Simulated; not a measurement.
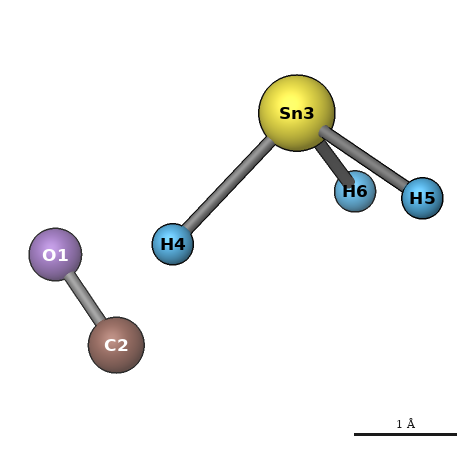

Atoms carry their numbers in the input. State: charge −1, singlet. The geometry was computed by an optimisation with PBE0-D4/def2-TZVPD. No frequency run is at hand to confirm it as a minimum.

Estimate the angles H4–Sn3–H6, H4–Sn3–H5.

| angle | degrees |
| --- | --- |
| H4–Sn3–H6 | 91.9 |
| H4–Sn3–H5 | 92.9 |

Time and hardware: the PBE0-D4/def2-TZVPD run behind this (6 atoms in its input) took 85 s of wall time on 2 threads of Arm Neoverse V2. The host was shared with other jobs. The program was a development build.
